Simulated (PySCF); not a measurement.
**C6H13NSi2: density, localisation and related maps**

```yaml
atoms:
  - { symbol: C, position_ang: [2.9687, 1.8135, 1.4471] }
  - { symbol: Si, position_ang: [1.4896, 0.7294, 1.9347] }
  - { symbol: C, position_ang: [0.7608, -0.0837, 0.3777] }
  - { symbol: Si, position_ang: [-0.6262, -1.3370, 0.6968] }
  - { symbol: C, position_ang: [-1.2335, -2.0339, -0.9522] }
  - { symbol: C, position_ang: [-1.9496, -1.3999, -1.8701] }
  - { symbol: C, position_ang: [-2.4296, 0.0206, -1.7332] }
  - { symbol: C, position_ang: [-1.4960, 0.9026, -2.3879] }
  - { symbol: N, position_ang: [-0.7392, 1.5839, -2.9078] }
  - { symbol: H, position_ang: [2.6753, 2.5951, 0.7520] }
  - { symbol: H, position_ang: [3.7495, 1.2278, 0.9698] }
  - { symbol: H, position_ang: [3.4060, 2.2951, 2.3164] }
  - { symbol: H, position_ang: [0.4627, 1.5506, 2.5911] }
  - { symbol: H, position_ang: [1.9297, -0.3121, 2.8729] }
  - { symbol: H, position_ang: [1.5619, -0.5870, -0.1660] }
  - { symbol: H, position_ang: [0.3992, 0.6967, -0.2936] }
  - { symbol: H, position_ang: [-1.7459, -0.7054, 1.4141] }
  - { symbol: H, position_ang: [-0.1390, -2.4662, 1.4947] }
  - { symbol: H, position_ang: [-0.9400, -3.0509, -1.1803] }
  - { symbol: H, position_ang: [-2.2127, -1.8748, -2.8089] }
  - { symbol: H, position_ang: [-3.4097, 0.1458, -2.2025] }
  - { symbol: H, position_ang: [-2.4924, 0.3090, -0.6814] }
```

Geometry: GFN2-xTB.

Computed with PBE0/pcSseg-1, SCF density, gas phase, non-relativistic in PySCF.

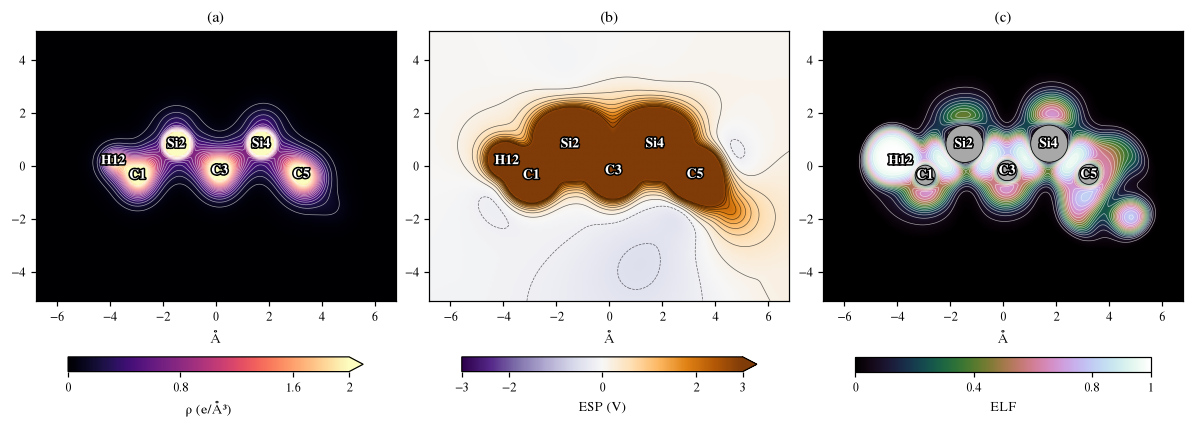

Figure 1. (a) electron density; (b) electrostatic potential; (c) ELF on the plane of atoms Si2, C1 and H12. Grey discs cover the atomic cores in the ELF map.

Q: Describe what can be read from this map.

A: The section cuts through C, Si and H sites. C–Si (1.89 Å): the density is about 0.92 e/Å³ at the midpoint; the ELF peaks at about 0.95 between the atoms (a covalent bond). C–H (1.09 Å): the density is about 1.9 e/Å³ at the midpoint; the ELF climbs to about 1 towards the hydrogen, as it does in any bond to H; an ordinary covalent bond to hydrogen. In this plane, outside the dense part of the molecule, the potential is most negative (−0.5 V) near N9, which lies off the plane.

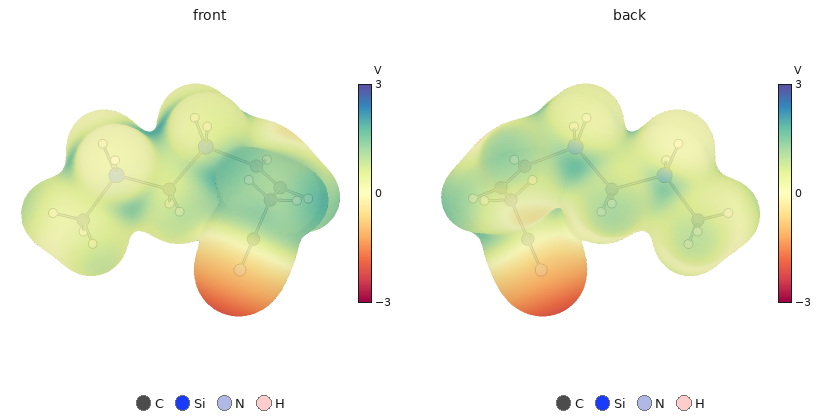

Figure 2. The electrostatic potential painted on the density surface at 0.004 e/bohr³, seen from the front and from behind; the colour scale runs from red (negative) to blue (positive).

Q: Where is the surface potential most negative and most positive?

A: The most negative region (about −2.0 V) lies over N9, the most positive (about +1.9 V) over Si2, Si4 and H21. N9 is a likely acceptor of a hydrogen bond.

Q: How polar is the molecule by this calculation?

A: Its dipole moment is 2.60 D.

Time and hardware: the PBE0/pcSseg-1 NMR shielding run behind this (22 atoms in its input) took 39 s of wall time on one thread of AMD EPYC 9B45, with a peak memory of 1.1 GiB. The host was shared, so the time is rough.
